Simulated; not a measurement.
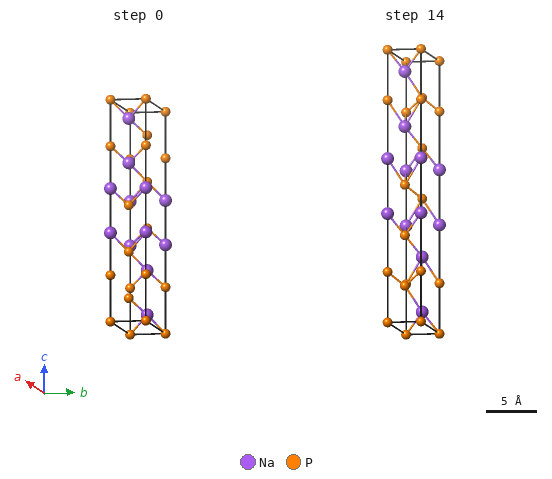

The structure of crystalline Na2P3 (built on the tetradymite_166 type) (coarse preliminary run) before (left) and after (right) a relaxation, at one scale.

The picture is a ball-and-stick view of the conventional cell (3 times the calculation's cell), seen from a free direction. Lengths and directions refer to the drawn axes.

Case: tetradymite type (R-3m, No. 166).

Computed with DFT PBE, scalar-relativistic, plane waves, PAW.

Input
```yaml
crystal:
  lattice:
    - [1.8050971212, 1.0421733088, 8.3675408022]
    - [-1.8050971212, 1.0421733088, 8.3675408022]
    - [0.0, -2.0843466176, 8.3675408022]
  atoms:
    - { symbol: Na, position: [0.4, 0.4, 0.4] }
    - { symbol: Na, position: [0.6, 0.6, 0.6] }
    - { symbol: P, position: [0.0, 0.0, 0.0] }
    - { symbol: P, position: [0.2095, 0.2095, 0.2095] }
    - { symbol: P, position: [0.7905, 0.7905, 0.7905] }
basis:
  ecutwfc: 420
kpoints:
  mp_grid: { grid: [6, 6, 6] }
hamiltonian:
  xc: pbe
scf:
  occupations: { method: gaussian, width: 0.1 }
  lower_state_search: "off"
output:
  forces: true
  stress: true
  eigenvalues: true
relax:
  adjacent_minimum: "off"
  f_tol: 0.04
  max_steps: 70
  cell: { stress_tol: 0.4 }
```

Run as
```bash
dft run input.yaml --threads 1 --pin off --max-ram 2560MiB --backend cpu --events-out ev --progress --plain --runs-dir out
```

### Summarise the run.

Over 12 accepted moves (14 points after the start) the energy falls by 969 meV per atom. The largest force component goes from 4.6 to 0.0057 eV/Å. Pressure: 6.17 GPa at the start and 0.01 GPa at the end. At 2 points the geometry stayed and the basis and grid were re-selected for the new cell (energy shift of 7.1 meV per atom at most each time). The largest moves relative to the cell, 0.75 Å, are those of P4 and P5. P5 goes along +c. By element the largest moves are P 0.75 Å, Na 0.03 Å. Cell: a = b 3.610 → 3.401 Å (−5.8 %), c 25.103 → 30.839 Å (+22.9 %). Volume +9.0 %. Near-neighbour distances that change, for instance: P4–P5 2.995 → 2.268 Å, Na1–P5 2.531 → 3.215 Å, Na1–P3 2.673 → 2.822 Å. New near contacts form: P4–P5 (2.99 → 2.27 Å). Bond angles that change, for instance: Na2–P4–Na2 91.0° → 63.9°, P4–Na2–P4 91.0° → 63.9°, P3–Na2–P4 91.9° → 110.9°. The space group stays R-3m (No. 166).

The PBE cell relaxation behind this (5 atoms in its input) took 57 s on one thread of Intel Xeon Platinum 8375C (Ice Lake), with a peak memory of 0.43 GiB. The host was shared with other jobs. The program was a development build.
